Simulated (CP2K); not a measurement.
# NBrO (nitrosyl bromide): B3LYP/6-31G(d) (spherical functions)

What is the vertical singlet–triplet gap of NBrO (nitrosyl bromide) at B3LYP/6-31G* (spherical functions)? 

The results are computed with CP2K 2026.2.

5 further runs of the same task are left out: 4 that didn't finish, 1 set aside as unsound or not needed.

### Step 1. The molecule

NBrO: 3 atoms, total charge 0, spin state singlet. As SMILES, `O=NBr`. Geometry: relaxed at PBE0-D4/def2-TZVP.

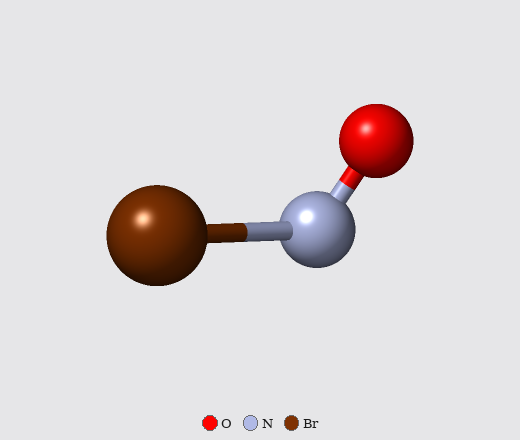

Viewed from a chosen angle; oxygen red, nitrogen light blue, bromine brown.

### Step 2. A single-point energy at B3LYP/6-31G(d) (spherical functions)

job.inp

```
&force_eval
  method QUICKSTEP
  &dft
    basis_set_file_name ./6_31gs.basis
    potential_file_name POTENTIAL
    &qs
      method GAPW
      eps_default 1.0E-10
    &end qs
    &mgrid
      cutoff 280
      rel_cutoff 50
      ngrids 4
    &end mgrid
    &poisson
      periodic NONE
      poisson_solver MULTIPOLE
    &end poisson
    &scf
      scf_guess ATOMIC
      eps_scf 1.0E-07
      max_scf 80
      added_mos 5
      &diagonalization
        algorithm STANDARD
      &end diagonalization
      &mixing
        method DIRECT_P_MIXING
        alpha 0.4
      &end mixing
    &end scf
    &xc
      &xc_functional
        &hyb_gga_xc_b3lyp
        &end hyb_gga_xc_b3lyp
      &end xc_functional
      &hf
        fraction 0.2
        &screening
          eps_schwarz 1.0E-10
        &end screening
        &memory
          max_memory 1050
        &end memory
      &end hf
    &end xc
    &print
      &moments
        periodic F
        reference COM
        max_moment 1
      &end moments
      &mo ON
        energies T
        occupation_numbers T
        ndigits 6
        &each
          qs_scf 0
        &end each
        add_last NUMERIC
      &end mo
      &lowdin ON
      &end lowdin
      &hirshfeld OFF
      &end hirshfeld
    &end print
  &end dft
  &subsys
    &cell
      abc 8.8 8.9 7.8
      periodic NONE
    &end cell
    &coord
      O      0.941780    -0.646800     0.448530
      N     -0.044940    -0.636480    -0.092930
      Br    -0.896840     1.283280    -0.355590
    &end coord
    &topology
      &center_coordinates
      &end center_coordinates
    &end topology
    &kind O
      basis_set 6-31Gs
      potential ALL
      lebedev_grid 194
      radial_grid 100
    &end kind
    &kind N
      basis_set 6-31Gs
      potential ALL
      lebedev_grid 194
      radial_grid 100
    &end kind
    &kind Br
      basis_set 6-31Gs
      potential ALL
      lebedev_grid 194
      radial_grid 100
    &end kind
  &end subsys
&end force_eval

&global
  project_name job
  run_type ENERGY
  print_level MEDIUM
&end global
```

On the command line:

```sh
OMP_NUM_THREADS=1 cp2k.psmp job.inp > job.out
```

What it wrote (excerpt; [...] marks lines left out):

```text
CP2K| version string:                                       CP2K version 2026.2
[...]
 GLOBAL| Method name                                                        CP2K
[...]
 GLOBAL| Run type                                                         ENERGY
[...]
 DFT| Spin restricted Kohn-Sham (RKS) calculation                            RKS
 DFT| Multiplicity                                                             1
[...]
 DFT| Charge                                                                   0
[...]
 FUNCTIONAL| HYB_GGA_XC_B3LYP:
[...]
 QS| Method:                                                                GAPW
[...]
 QS| Density cutoff [a.u.]:                                                140.0
[...]
 QS| Relative density cutoff [a.u.]:                                        25.0
[...]
                             - Atoms:                                          3
[...]
                             - Spherical basis functions:                     60
[...]
 Number of electrons:                                                         50
[...]
     1 P_Mix/Diag. 0.40E+00    4.2     0.36294372     -2704.1553522636 -2.70E+03
[...]
    19 DIIS/Diag.  0.29E-07    0.7     0.00000004     -2703.7668883182  7.73E-12
  *** SCF run converged in    19 steps ***
[...]
  Overlap energy of the core charge distribution:               0.00000060867037
  Self energy of the core charge distribution:               -811.84193681705472
  Core Hamiltonian energy:                                  -2088.93540404603664
  Hartree energy:                                              83.27992042555924
  Exchange-correlation energy:                                -13.33195103310269
  Hartree-Fock Exchange energy:                               -20.83639455456936
[...]
                     Mulliken Population Analysis
 #  Atom  Element  Kind  Atomic population                           Net charge
       1     O        1          8.028859                             -0.028859
       2     N        2          6.836365                              0.163635
       3     Br       3         35.134776                             -0.134776
 # Total charge                             50.000000                  0.000000
[...]
  Dipole moment [Debye]
    X=  0.1144672E+01 Y= -0.1627451E+01 Z=  0.4586273E+00  Total=      2.0418647
 ENERGY| Total FORCE_EVAL ( QS ) energy [hartree]          -2703.766888318180918
[...]
```

Run time: 18 s. Hardware: 1 thread of Arm Neoverse V2, shared host; peak memory 0.4 GiB.

### Step 3. The triplet

molecule.xyz

```xyz
3

O      0.941780    -0.646800     0.448530
N     -0.044940    -0.636480    -0.092930
Br    -0.896840     1.283280    -0.355590
```

calc.inp

```
&FORCE_EVAL
  METHOD Quickstep
  &DFT
    BASIS_SET_FILE_NAME ./6_31gs.basis
    POTENTIAL_FILE_NAME POTENTIAL
    MULTIPLICITY 3
    UNRESTRICTED_KOHN_SHAM T
    &QS
      METHOD GAPW
      EPS_DEFAULT 1.0E-10
    &END
    &MGRID
      CUTOFF 280
      REL_CUTOFF 50
      NGRIDS 4
    &END
    &POISSON
      PERIODIC NONE
      POISSON_SOLVER MULTIPOLE
    &END
    &SCF
      SCF_GUESS ATOMIC
      EPS_SCF 1.0E-07
      MAX_SCF 100
      ADDED_MOS 5
      &DIAGONALIZATION
        ALGORITHM STANDARD
      &END
      &MIXING
        METHOD DIRECT_P_MIXING
        ALPHA 0.4
      &END
    &END
    &XC
      &XC_FUNCTIONAL
        &HYB_GGA_XC_B3LYP
        &END
      &END
      &HF
        FRACTION 0.2
        &SCREENING
          EPS_SCHWARZ 1.0E-10
        &END
        &MEMORY
          MAX_MEMORY 1050
        &END
      &END
    &END
    &PRINT
      &MOMENTS
        PERIODIC F
        REFERENCE COM
        MAX_MOMENT 1
      &END
      &MO ON
        ENERGIES T
        OCCUPATION_NUMBERS T
        NDIGITS 6
        &EACH
          QS_SCF 0
        &END
        ADD_LAST NUMERIC
      &END
      &LOWDIN ON
      &END
      &HIRSHFELD OFF
      &END
    &END
  &END
  &SUBSYS
    &CELL
      ABC 8.8 8.9 7.8
      PERIODIC NONE
    &END
    &TOPOLOGY
      COORD_FILE_NAME molecule.xyz
      COORD_FILE_FORMAT XYZ
      &CENTER_COORDINATES
      &END
    &END
    &KIND O
      BASIS_SET 6-31Gs
      POTENTIAL ALL
      LEBEDEV_GRID 194
      RADIAL_GRID 100
    &END
    &KIND N
      BASIS_SET 6-31Gs
      POTENTIAL ALL
      LEBEDEV_GRID 194
      RADIAL_GRID 100
    &END
    &KIND Br
      BASIS_SET 6-31Gs
      POTENTIAL ALL
      LEBEDEV_GRID 194
      RADIAL_GRID 100
    &END
  &END
&END

&GLOBAL
  PROJECT_NAME calc
  RUN_TYPE ENERGY
  PRINT_LEVEL MEDIUM
&END
```

On the command line:

```sh
OMP_NUM_THREADS=1 cp2k.psmp -i calc.inp -o calc.out
```

What it wrote (excerpt; [...] marks lines left out):

```text
CP2K| version string:                                       CP2K version 2026.2
[...]
 GLOBAL| Method name                                                        CP2K
[...]
 GLOBAL| Run type                                                         ENERGY
[...]
 DFT| Spin unrestricted (spin-polarized) Kohn-Sham calculation               UKS
 DFT| Multiplicity                                                             3
[...]
 DFT| Charge                                                                   0
[...]
 FUNCTIONAL| HYB_GGA_XC_B3LYP:
[...]
 QS| Method:                                                                GAPW
[...]
 QS| Density cutoff [a.u.]:                                                140.0
[...]
 QS| Relative density cutoff [a.u.]:                                        25.0
[...]
                             - Atoms:                                          3
[...]
                             - Spherical basis functions:                     60
[...]
 Number of electrons:                                                         26
[...]
     1 P_Mix/Diag. 0.40E+00    4.8     0.36525670     -2704.2141178118 -2.70E+03
[...]
    30 DIIS/Diag.  0.69E-07    1.3     0.00000009     -2703.7005680668 -9.09E-13
  *** SCF run converged in    30 steps ***
[...]
  Overlap energy of the core charge distribution:               0.00000060867037
  Self energy of the core charge distribution:               -811.84193681705472
  Core Hamiltonian energy:                                  -2088.64450223874883
  Hartree energy:                                              83.11814139003148
  Exchange-correlation energy:                                -13.37147098964167
  Hartree-Fock Exchange energy:                               -20.86073331264438
[...]
  Ideal and single determinant S**2 :                    2.000000       2.008704
[...]
                     Mulliken Population Analysis
 #  Atom  Element  Kind  Atomic population (alpha,beta) Net charge  Spin moment
       1     O        1         4.329224     3.748857    -0.078080     0.580367
       2     N        2         3.865347     3.104758     0.029894     0.760589
       3     Br       3        17.805429    17.146385     0.048186     0.659044
 # Total charge and spin       26.000000    24.000000    -0.000000     2.000000
[...]
 ENERGY| Total FORCE_EVAL ( QS ) energy [hartree]          -2703.700568066766664
[...]
```

It took 44 s on 1 thread of Arm Neoverse V2, shared host; peak memory 0.48 GiB.

### Step 4. Outcome

Level: B3LYP/6-31G* (spherical functions).

```
                                        quantity           value
                           singlet: total energy  -2703.76689 Eh
                          singlet: dipole moment          2.04 D
                            singlet: HOMO energy        -7.75 eV
                            singlet: LUMO energy        -3.79 eV
                          singlet: HOMO–LUMO gap         3.96 eV
                           triplet: total energy  -2703.70057 Eh
                          triplet: dipole moment          0.11 D
     triplet: HOMO energy (highest over α and β)        -5.85 eV
      triplet: LUMO energy (lowest over α and β)        -5.62 eV
                                   triplet: ⟨S²⟩           2.009
vertical energy of the triplet above the singlet        1.805 eV
```

What this shows: At this shape the triplet lies 1.80 eV (42 kcal/mol) above the singlet.
